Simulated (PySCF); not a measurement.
## Electronic structure of C₂H₃BrOSi in real space

Input file:

```
{"job": {"kind": "uv", "xc": "PBE0", "basis": "def2-SVPD", "nstates": 8, "ntriplets": 3}, "charge": 0, "multiplicity": 1}
O      2.377595    -1.407527    -0.360151
C      1.628305    -0.542884    -0.152963
C      0.699280     0.326851     0.057183
Si    -1.152260    -0.069917    -0.000278
Br     1.144420     2.145213     0.462913
H     -1.730732     0.791875    -1.030116
H     -1.266425    -1.488747    -0.320875
H     -1.691127     0.254547     1.319723
```

Run with:

```sh
OMP_NUM_THREADS=1 python probes_run.py task.json out
```

Geometry: GFN2-xTB.

Method: PBE0/def2-SVPD, SCF density, gas phase (PySCF).

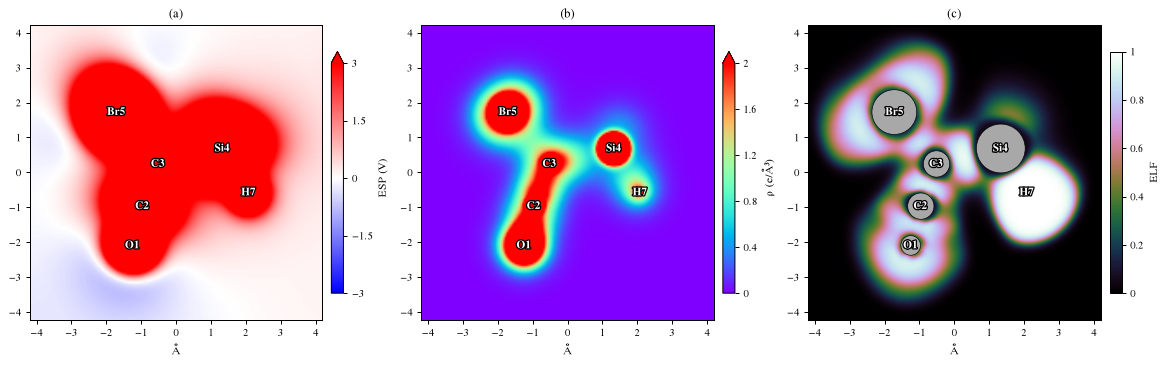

Figure 1. (a) molecular electrostatic potential; (b) total electron density; (c) electron localisation function on the plane of atoms C3, Si4 and H7. Grey discs cover the atomic cores in the ELF map.

### What do the fields say about this system?

The section cuts through O, C, Si, Br and H sites.
C–O (1.16 Å): ρ at the midpoint is about 3.6 e/Å³; the ELF peaks at about 0.85 between the atoms: a short, multiple covalent bond.
C–C (1.29 Å): ρ at the midpoint is about 2.3 e/Å³; the ELF peaks at about 0.90 between the atoms (a multiple bond).
C–Si (1.89 Å): the density is about 0.86 e/Å³ at the midpoint; the ELF peaks at about 0.95 between the atoms: a covalent bond.
C–Br (1.92 Å): ρ at the midpoint is about 1 e/Å³; the ELF peaks at about 0.85 between the atoms: a covalent bond.
Si–H (1.46 Å): ρ is about 0.79 e/Å³ halfway; the ELF climbs to about 1 towards the hydrogen, as it does in any bond to H.
The ELF also peaks beside O1 and Br5, away from the bonds: lone-pair regions.
In this plane, outside the dense part of the molecule, the potential is most negative (−0.8 V) near O1.

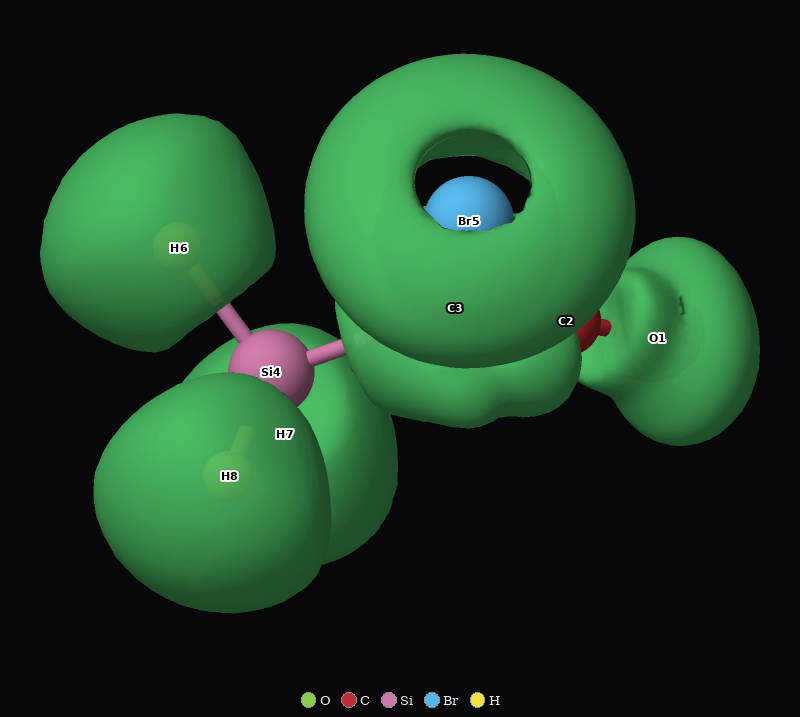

Figure 2. Isosurface of the electron localisation function at 0.75 (green), seen at an oblique angle. Core shells and regions of very low density are left out.

### What do the ELF domains correspond to?

The surface consists of one region between bonded Br–C atoms (shared pairs), three regions around hydrogen nuclei, one region on C in which the atom's valence shell and bonds are merged, one region on O in which the atom's valence shell and bonds are merged and one ring or bowl of non-bonding electrons around Br.

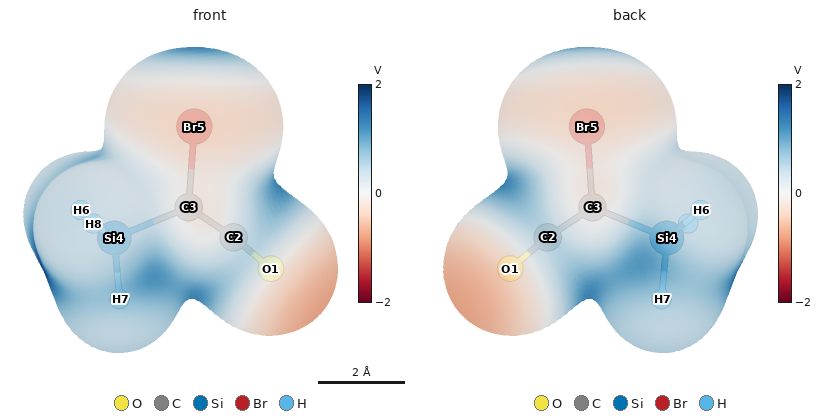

Figure 3. The molecular electrostatic potential painted on the density surface at 0.002 e/bohr³, seen from the front and from behind; the colour scale runs from red (negative) to blue (positive).

### Which sites attract a positive test charge, and which a negative one?

A positive charge is drawn to the negative regions and a negative charge to the positive ones. The most negative region (about −0.7 V) lies over O1, the most positive (about +1.7 V) over Si4. Br5 shows a σ-hole: about +1.2 V at the tip opposite its bond, against about −0.3 V on its flanks.

### How polar is the molecule by this calculation?

Its dipole moment is 1.51 D.

The TDDFT PBE0/def2-SVPD run behind this (8 atoms in its input) took 35 s of wall time on one thread of Arm Neoverse N1, with a peak memory of 0.6 GiB. The host was shared with other jobs, which can slow a run.
